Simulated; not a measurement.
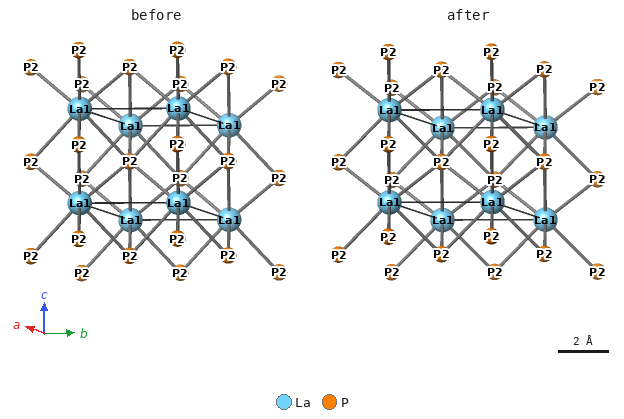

The structure of solid LaP (built on the WC type) (coarse preliminary run) before (left) and after (right) a relaxation, at one scale.

A ball-and-stick model of the cell of the calculation, seen from a free direction.

Method: DFT PBE, scalar-relativistic, plane waves, PAW. (plane-wave cutoff 420 eV; k-point mesh 6 × 6 × 6; occupations gaussian; smearing width 0.05 eV; no spin polarisation; cell and atoms relaxed; force threshold 0.03 eV/Å; at most 60 steps)

Question: Describe what moved and what it gained.

Answer: The atoms keep their places relative to the cell (all moves are under 0.005 Å). The drawn cell changes as follows: a = b 3.958 → 4.130 Å (+4.3 %), c 3.863 → 3.777 Å (−2.2 %); the volume changes by +6.5 %. Some distances before and after: La1–P2 2.992 → 3.042 Å. Among the angles between lasting bonds that change: La1–P2–La1 80.4° → 76.8°, P2–La1–P2 80.4° → 76.8°, P2–La1–P2 82.8° → 85.5°. The space group stays P-6m2 (No. 187). The energy falls by 45.3 meV per atom in 2 accepted moves (3 points after the start). All forces vanish by symmetry, so only the cell relaxes. Pressure: 3.64 GPa at the start and 0.01 GPa at the end. The SCF was repeated once at an unchanged geometry on a basis and grid sized afresh for the cell, which shifted the energy by 0.2 meV per atom at most.

The PBE cell relaxation behind this (2 atoms in its input) took 4.5 s of wall time on 2 threads of Arm Neoverse V2, with a peak memory of 0.34 GiB. The command was `dft run input.yaml --threads 2 --pin off --max-ram 2662MiB --backend cpu --events-out ev --progress --plain --runs-dir out`. The host was shared with other jobs. The program was a development build.
